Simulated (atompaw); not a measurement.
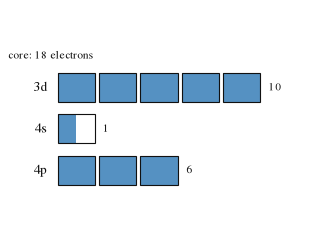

**Figure 1.** The valence shells of the reference configuration: a box for each of the 2l + 1 orbitals, shaded by the share of the shell that is filled, with the electron count at the right.

## Pseudopotential generation for Br

- system: bromine (Br, Z = 35), core [Ar], reference valence 3d10 4s1 4p6, valence charge 17.
- method: PAW (atompaw) potential, LDA (PW92), scalar-relativistic, made with atompaw 4.2.0.5

### Input file
```
Br 35
LDA-PW scalarrelativistic loggrid 1500 logderivrange -7 5 301
4 4 3 0 0 0
4 0 1
0 0 0
c
c
c
v
c
c
v
v
2
1.60 1.40 1.15 1.05
y
0.56
n
y
0.55
n
y
-4.6
n
custom rrkj gramschmidtortho sinc
bessel
1.60
1.60
1.35
1.35
1.00
1.00
```

The lines that ask for output files, and the closing END, are left off the end of the input.

Command:
```bash
atompaw < Br.input > Br.log
```

### The program's output
```
 Completed calculations for Br (AE)

 Exchange-correlation type: LDA, Perdew-Wang correlation

 Radial integration grid is logarithmic
 r0 =   2.4221331E-04 h =   8.4774659E-03   n =      1500 rmax =   8.0000000E+01

 Scalar relativistic calculation

 AEatom converged in  35 iterations
   nz     =  35.00
   delta  =       4.747364553800E-17

 All Electron Orbital energies:
  n  l      occupancy      energy
  1  0      2.0000000E+00 -9.7734791E+02
  2  0      2.0000000E+00 -1.2730625E+02
  3  0      2.0000000E+00 -1.7547969E+01
  4  0      1.0000000E+00 -1.5520529E+00
  2  1      6.0000000E+00 -1.1240778E+02
  3  1      6.0000000E+00 -1.2844389E+01
  4  1      6.0000000E+00 -6.3157703E-01
  3  2      1.0000000E+01 -5.0362273E+00

 Total energy
   Total                    :    -5205.31822615851343

 ---
 Completed calculations for Br (SC)

 Exchange-correlation type: LDA, Perdew-Wang correlation

 Radial integration grid is logarithmic
 r0 =   2.4221331E-04 h =   8.4774659E-03   n =      1500 rmax =   8.0000000E+01

 Scalar relativistic calculation

 SCatom converged in   1 iterations
   nz     =  35.00
   delta  =       4.729066413223E-17

 Valence Electron Orbital energies:
  n  l      occupancy      energy
   4  0      1.0000000E+00 -1.5520529E+00
   4  1      6.0000000E+00 -6.3157703E-01
   3  2      1.0000000E+01 -5.0362273E+00

 Total energy
   Total                    :    -5205.31822615848978
   Valence                  :     -443.34357812861595

 PAW parameters:
       lmax =            2
         rc =    1.6060328437860341
        irc =         1039
   rc_shape =    1.4022887205950398
    rc_vloc =    1.1538299485541457
    rc_core =    1.0510757422714900
   Vloc: truncated form - Vps(r)=A.sin(qr)/r for r<rc
   Projector type: RRKJ pseudization + Gram-Schmidt ortho.
   Sinc^2 compensation charge shape zeroed at   1.4023E+00

 Number of basis functions     6
 No.   n  nodes  l      Energy         Cp coeff         Occ
  1    4    3    0   -0.1552053E+01  0.1000000E+01  0.1000000E+01
  2  999    4    0    0.5600000E+00  0.9645884E-02  0.0000000E+00
  3    4    2    1   -0.6315770E+00  0.1000000E+01  0.6000000E+01
  4  999    3    1    0.5500000E+00  0.2212899E-02  0.0000000E+00
  5    3    0    2   -0.5036227E+01  0.1000000E+01  0.1000000E+02
  6  999    1    2   -0.4600000E+01  0.7597156E-03  0.0000000E+00

 Eigenvalues of overlap operator (in the basis of projectors):
    1        1.64807000E-01
    2        3.02364867E-01
    3        8.79728635E-01
    4        2.71357020E+00
    5        7.41295587E+00
    6        1.42465505E+01

 Orbital leakage outside PAW augmentation regions
   orb  is_core?  %out_of_sphere
   1 0    T           0.00
   2 0    T           0.00
   3 0    T           0.03
   4 0    F          48.14
   2 1    T           0.00
   3 1    T           0.09
   4 1    F          67.94
   3 2    F           0.67

 Summary of PAW energies
   Total valence energy     :   -443.34360533725987
   Smooth energy            :    122.33168737461450
   One center               :   -565.67529271187436
   Smooth kinetic           :    100.33986295725407
   Vloc energy              :      9.32802297170264
   Smooth exch-corr         :    -20.13255419536704
   One-center xc            :   -157.23549828134426
```

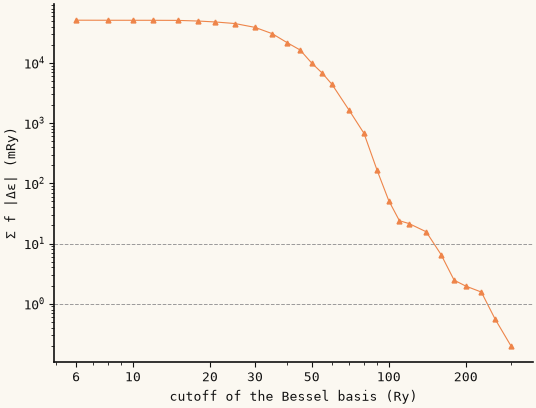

**Figure 2.** The pseudo-atom Hamiltonian at the reference potential is diagonalised in spherical Bessel functions (20 bohr box) up to the cutoff. Curve: occupation-weighted sum of the valence levels' distances from their values at 400 Ry.

- Cutoffs for 10 and 1 mRy in the occupation-weighted sum of levels: 160 Ry and 260 Ry, on the ladder of cutoffs that was run.
- Error at 15 Ry: about 51000 mRy.

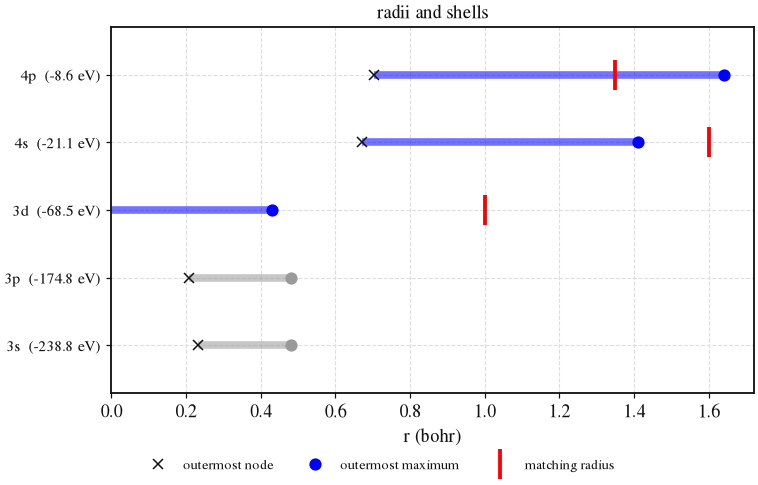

**Figure 3.** Outer shells of the all-electron reference atom: each bar runs from the outermost node (or the nucleus) to the outermost maximum of u(r); the tick is the radius chosen for the pseudo-wave. Shells without a tick have no pseudo-wave of their own. Levels, nodes and maxima are from ld1.x, scalar-relativistic.

- Radii against the shells: 3d: 1.00 bohr, outside the maximum; 4s: 1.60 bohr, outside the maximum; 4p: 1.35 bohr, between node and maximum.

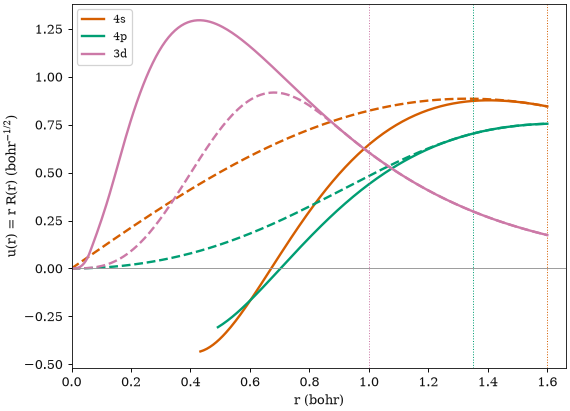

**Figure 4.** Partial waves u(r) = r R(r), all-electron (solid) and pseudo (dashed). Dotted lines mark the matching radii. The innermost oscillations of some all-electron curves aren't drawn. Pseudo-waves: 4s has no node; 4p has no node; 3d has no node.

### Key numbers

- outcome: generated
- cutoffs needed: 160 Ry and 260 Ry (the cutoffs, on a coarse ladder, from which the occupation-weighted sum of valence levels, in a spherical-Bessel basis at the reference potential, stays within 10 and 1 mRy of its value at 400 Ry); ghost states and empty shells don't enter this sum
- ghost test: no ghost state below the valence levels in the s, p, d, f channels (spherical-Bessel basis up to 400 Ry, 20 bohr box)
- lowest eigenvalue of the overlap operator S in a Bessel basis (separate test): 0.38 (s channel)
- overlap eigenvalues printed by atompaw (projector basis): 0.165, 0.302, 0.88, 2.71, 7.41, 14.2
- share of each valence orbital outside the PAW sphere: 4s 48 %, 4p 68 %, 3d 1 %
- range over which the phases arctan(r u′/u) at the test radius agree within 0.05 rad (a looser test near the poles than one of phase shifts): s: over the whole range computed; p: up to about 4.8 Ry; d: over the whole range computed
- valence energy, all-electron and PAW: −443.3436 and −443.3436 Ry
- hardware: 1 CPU thread, shared host
- wall time: 5 s
